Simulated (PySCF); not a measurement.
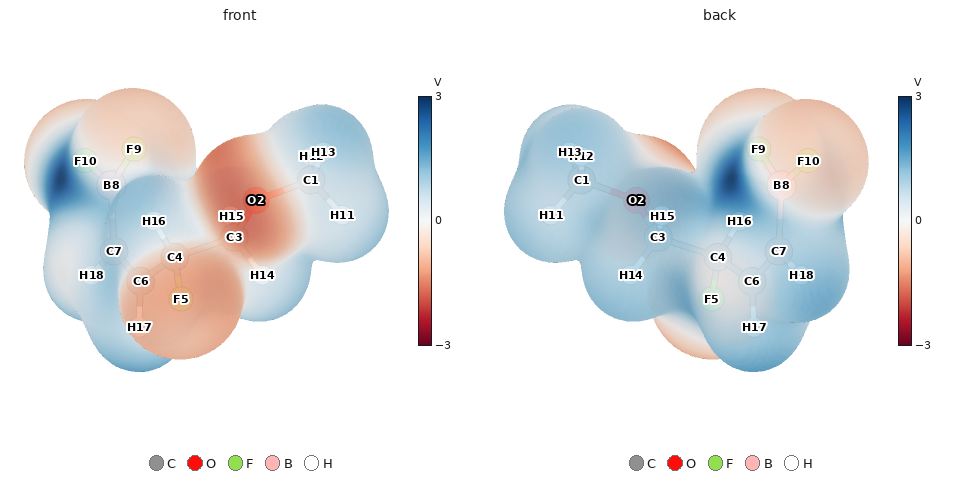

Figure. C5H8BF3O (SMILES COC[C@H](F)/C=C\B(F)F). The molecular electrostatic potential painted on the density surface at 0.004 e/bohr³, seen from the front and from behind; red is negative and blue positive.

Geometry: GFN2-xTB.

Computed with PBE0/pcSseg-1, SCF density, gas phase, non-relativistic (PySCF).

Input file:

```
{"job": {"kind": "nmr", "xc": "PBE0", "basis": "pcSseg-1"}, "charge": 0, "multiplicity": 1}
C      2.822423     0.925867    -0.177212
O      1.857336     0.163525     0.501435
C      0.816586    -0.274352    -0.329249
C     -0.161704    -1.099887     0.517281
F      0.371551    -2.358475     0.707703
C     -1.496702    -1.252582    -0.138407
C     -2.454335    -0.322972    -0.195609
B     -2.417703     1.094041     0.428311
F     -1.423492     1.573569     1.151073
F     -3.417182     1.941448     0.271736
H      3.306422     0.342736    -0.970489
H      2.376564     1.825296    -0.619791
H      3.562563     1.213804     0.565684
H      1.204567    -0.902404    -1.146589
H      0.280263     0.582334    -0.765720
H     -0.230420    -0.638704     1.509088
H     -1.643175    -2.222598    -0.597401
H     -3.362320    -0.584330    -0.723501
```

Command:

```sh
OMP_NUM_THREADS=1 python probes_run.py task.json out
```

Q: Which sites attract a positive test charge, and which a negative one?

A: A positive charge is drawn to the negative regions and a negative charge to the positive ones. The most negative region (about −1.7 V) lies over O2, the most positive (about +2.6 V) over B8. O2 is a likely acceptor of a hydrogen bond.

Q: How polar is the molecule by this calculation?

A: Its dipole moment is 2.17 D.

Cost: the PBE0/pcSseg-1 NMR shielding run behind this (18 atoms in its input) took 52 s of wall time on one thread of Arm Neoverse V1, with a peak memory of 0.94 GiB. The host was shared with other jobs.
